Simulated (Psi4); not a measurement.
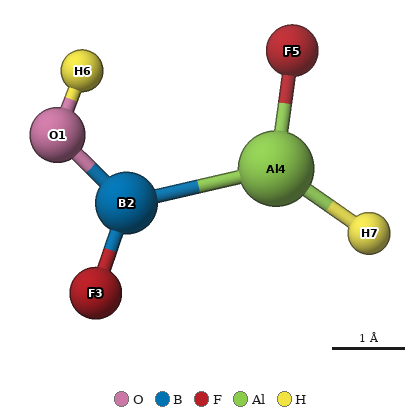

**Figure 1.** The structure (ball-and-stick view, seen on its broad side; atoms are numbered from 1 in the order of the input). Sticks mark near contacts. Bond lengths as drawn: Al–B 2.15 Å, Al–F 1.66 Å, Al–H 1.58 Å, B–F 1.33 Å, B–O 1.35 Å and H–O 0.96 Å.

## Single-point calculation, with input and output: AlBH2OF2

The run: single-point calculation of AlBH2OF2. Method and program: r2SCAN/def2-SVP, RKS (Psi4 1.11).

The geometry comes from this level: PBE0-D4/def2-TZVP.

Input (albf2h2o.inp):
```
memory 1600 mb

molecule geom {
  0 1
  O      0.462300    -0.166500     1.769000
  B      0.511800    -0.675600     0.519100
  F      1.170800    -1.824800     0.394500
  Al    -0.411500     0.301600    -1.162100
  F     -1.152700     1.713100    -0.697800
  H     -0.019900     0.662300     1.825000
  H     -0.499600    -0.078200    -2.693300
  symmetry c1
}

set {
  basis def2-SVP
  scf_type df
}

energy_value, wavefunction = energy("r2scan", return_wfn=True)
```

Run on 1 thread of INTEL XEON PLATINUM @ 2.30GHz (Emerald Rapids), 24 GiB of memory available, shared host.

Launched with:
```bash
psi4 -i albf2h2o.inp -o albf2h2o.out -n 1
```

The program's output:
```
Psi4 1.11 release

   => Loading Basis Set <=

    Name: DEF2-SVP
    Role: ORBITAL
    Keyword: BASIS

         ---------------------------------------------------------
                                   SCF
                              RKS Reference
                        1 Threads,   1525 MiB Core
         ---------------------------------------------------------

  ==> Geometry <==

    Molecular point group: c1
    Full point group: C1

    Geometry (in Angstrom), charge = 0, multiplicity = 1:

       Center              X                  Y                   Z               Mass
    ------------   -----------------  -----------------  -----------------  -----------------
         O            0.443720770579    -0.129298665906     1.811369120630    15.994914619570
         B            0.493220770579    -0.638398665906     0.561469120630    11.009305360000
         F            1.152220770579    -1.787598665906     0.436869120630    18.998403162730
         AL          -0.430079229421     0.338801334094    -1.119730879370    26.981538530000
         F           -1.171279229421     1.750301334094    -0.655430879370    18.998403162730
         H           -0.038479229421     0.699501334094     1.867369120630     1.007825032230
         H           -0.518179229421    -0.040998665906    -2.650930879370     1.007825032230

  Running in c1 symmetry.

  Rotational constants: A =      0.24644  B =      0.07223  C =      0.05586 [cm^-1]
  Rotational constants: A =   7388.22733  B =   2165.32515  C =   1674.55284 [MHz]
  Nuclear repulsion =  190.104529715395870

  Charge       = 0
  Multiplicity = 1
  Electrons    = 46
  Nalpha       = 23
  Nbeta        = 23

  ==> Algorithm <==

  SCF Algorithm Type is DF.
  DIIS enabled.
  MOM disabled.
  Fractional occupation disabled.
  Guess Type is SAD.
  Energy threshold   = 1.00e-06
  Density threshold  = 1.00e-06
  Integral threshold = 1.00e-12

  ==> Primary Basis <==

  Basis Set: DEF2-SVP
    Blend: DEF2-SVP
    Number of shells: 38
    Number of basis functions: 84
    Number of Cartesian functions: 89
    Spherical Harmonics?: true
    Max angular momentum: 2

  ==> DFT Potential <==

   => LibXC <=

    Version 7.1.2

   => Composite Functional: R2SCAN <=

    r2SCAN Meta-GGA XC Functional  (0.1021/acs.jpclett.0c02405)

    Deriv               =              1
    GGA                 =           TRUE
    Meta                =           TRUE

    Exchange Hybrid     =          FALSE
    MP2 Hybrid          =          FALSE

   => Exchange Functionals <=

    1.0000   XC_MGGA_X_R2SCAN

   => Correlation Functionals <=

    1.0000   XC_MGGA_C_R2SCAN

   => LibXC Density Thresholds  <==

    XC_MGGA_C_R2SCAN:  1.00E-15
    XC_MGGA_X_R2SCAN:  1.00E-11

   => Molecular Quadrature <=

    Radial Scheme          =       TREUTLER
    Pruning Scheme         =           NONE
    Nuclear Scheme         =       TREUTLER

    Blocking Scheme        =         OCTREE
    BS radius alpha        =              1
    Pruning alpha          =              1
    Radial Points          =             75
    Spherical Points       =            302
    Total Points           =         152223
    Total Blocks           =           1216
    Max Points             =            256
    Max Functions          =             81
    Weights Tolerance      =       1.00E-15

   => Loading Basis Set <=

    Name: (DEF2-SVP AUX)
    Role: JKFIT
    Keyword: DF_BASIS_SCF

  ==> Integral Setup <==

  DFHelper Memory: AOs need 0.026 GiB; user supplied 0.459 GiB.
  SCF_SUBTYPE=INCORE selected. In-core MEM_DF algorithm will be used.
  Using in-core AOs.

  ==> MemDFJK: Density-Fitted J/K Matrices <==

    J tasked:                   Yes
    K tasked:                    No
    wK tasked:                   No
    Memory [MiB]:               470
    Algorithm:                 Core
    Schwarz Cutoff:           1E-12
    Mask sparsity (%):       5.5272
    Fitting Condition:        1E-10

   => Auxiliary Basis Set <=

  Basis Set: (DEF2-SVP AUX)
    Blend: DEF2-UNIVERSAL-JKFIT
    Number of shells: 150
    Number of basis functions: 470
    Number of Cartesian functions: 563
    Spherical Harmonics?: true
    Max angular momentum: 4

  Cached 100.0% of DFT collocation blocks in 0.658 [GiB].

  Minimum eigenvalue in the overlap matrix is 1.2365663144E-02.
  Reciprocal condition number of the overlap matrix is 2.7451185586E-03.
    Using symmetric orthogonalization.

  ==> Pre-Iterations <==

  SCF Guess: Superposition of Atomic Densities via on-the-fly atomic UHF (no occupation information).

   -------------------------
    Irrep   Nso     Nmo
   -------------------------
     A         84      84
   -------------------------
    Total      84      84
   -------------------------

  ==> Iterations <==

                           Total Energy        Delta E     RMS |[F,P]|

   @DF-RKS iter SAD:  -542.31157386753148   -5.42312e+02   0.00000e+00
   @DF-RKS iter   1:  -542.85300122228909   -5.41427e-01   9.33943e-03 DIIS/ADIIS
   @DF-RKS iter   2:  -542.20952091591596    6.43480e-01   1.76765e-02 DIIS/ADIIS
   @DF-RKS iter   3:  -543.06278082405038   -8.53260e-01   2.31665e-03 DIIS/ADIIS
   @DF-RKS iter   4:  -543.07811119617520   -1.53304e-02   1.12241e-03 DIIS/ADIIS
   @DF-RKS iter   5:  -543.08094569881177   -2.83450e-03   3.35653e-04 DIIS/ADIIS
   @DF-RKS iter   6:  -543.08124692834281   -3.01230e-04   7.57391e-05 DIIS
   @DF-RKS iter   7:  -543.08126767519252   -2.07468e-05   2.61738e-05 DIIS
   @DF-RKS iter   8:  -543.08126915748107   -1.48229e-06   7.55480e-06 DIIS
   @DF-RKS iter   9:  -543.08126932957282   -1.72092e-07   6.65710e-07 DIIS
  Energy and wave function converged.

  ==> Post-Iterations <==

   Electrons on quadrature grid:
      Ntotal   =   46.0000125794 ; deviation = 1.258e-05

    Orbital Energies [Eh]
    ---------------------

    Doubly Occupied:

       1A    -55.769167     2A    -24.493299     3A    -24.458028
       4A    -18.997334     5A     -6.706905     6A     -4.086105
       7A     -2.631971     8A     -2.625027     9A     -2.620895
      10A     -1.145814    11A     -1.079891    12A     -0.997362
      13A     -0.553345    14A     -0.479350    15A     -0.433921
      16A     -0.418448    17A     -0.404318    18A     -0.378058
      19A     -0.364981    20A     -0.361716    21A     -0.334913
      22A     -0.329033    23A     -0.248882

    Virtual:

      24A     -0.092521    25A      0.005156    26A      0.021986
      27A      0.028407    28A      0.060672    29A      0.120618
      30A      0.149698    31A      0.194045    32A      0.264195
      33A      0.304174    34A      0.322576    35A      0.345291
      36A      0.387256    37A      0.396268    38A      0.426377
      39A      0.434162    40A      0.465496    41A      0.466102
      42A      0.535371    43A      0.609802    44A      0.621035
      45A      0.701833    46A      0.836291    47A      0.956685
      48A      0.976763    49A      1.085560    50A      1.093281
      51A      1.099551    52A      1.142738    53A      1.255070
      54A      1.256692    55A      1.284860    56A      1.295126
      57A      1.337294    58A      1.377730    59A      1.404025
      60A      1.435512    61A      1.497582    62A      1.548812
      63A      1.618170    64A      1.626709    65A      1.711146
      66A      1.748110    67A      1.836710    68A      2.093105
      69A      2.254912    70A      2.822955    71A      2.953676
      72A      2.987745    73A      3.070949    74A      3.082461
      75A      3.089155    76A      3.103291    77A      3.150641
      78A      3.182673    79A      3.333049    80A      3.339228
      81A      3.420042    82A      3.499633    83A      3.796012
      84A      3.855347

    Final Occupation by Irrep:
              A
    DOCC [    23 ]
    NA   [    23 ]
    NB   [    23 ]

  @DF-RKS Final Energy:  -543.08126932957282

   => Energetics <=

    Nuclear Repulsion Energy =            190.1045297153958700
    One-Electron Energy =               -1132.4751384584944844
    Two-Electron Energy =                 452.2186681035128117
    DFT Exchange-Correlation Energy =     -52.9293286899870665
    Empirical Dispersion Energy =           0.0000000000000000
    VV10 Nonlocal Energy =                  0.0000000000000000
    Total Energy =                       -543.0812693295728195

Computation Completed

Properties will be evaluated at   0.000000,   0.000000,   0.000000 [a0]

Properties computed using the SCF density matrix

 Multipole Moments:

 ------------------------------------------------------------------------------------
     Multipole            Electronic (a.u.)      Nuclear  (a.u.)        Total (a.u.)
 ------------------------------------------------------------------------------------

 L = 1.  Multiply by 2.5417464519 to convert [e a0] to [Debye]
 Dipole X            :          0.4138631           -0.5732381           -0.1593751
 Dipole Y            :         -0.6794372            0.9464908            0.2670536
 Dipole Z            :          0.0240414           -0.0166682            0.0073732
 Magnitude           :                                                    0.3110827

 ------------------------------------------------------------------------------------

	total time  =          6 seconds =       0.10 minutes

    Psi4 run time: 0:00:05.58
```

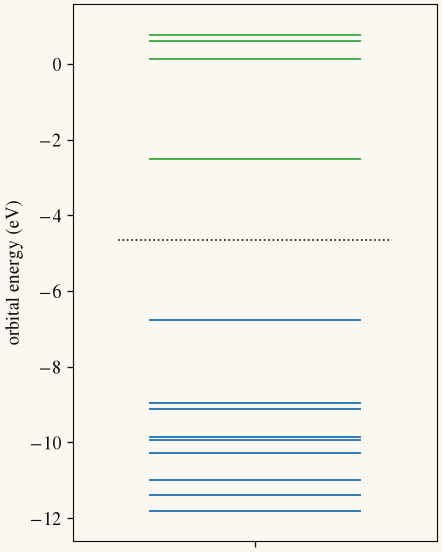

**Figure 2.** Orbital energies near the frontier; the dotted line parts filled from empty levels, and levels within 0.02 eV of each other stand side by side. Highest filled −6.77 eV, lowest empty −2.52 eV, 4.25 eV apart.

Results in brief:

| quantity | value |
| --- | --- |
| outcome | converged |
| total energy | −543.081269 hartree |
| basis functions | 84 |
| HOMO | −6.77 eV |
| LUMO | −2.52 eV |
| dipole moment | 0.79 D |
| wall time | 6.6 s |
| peak memory | 0.91 GiB |
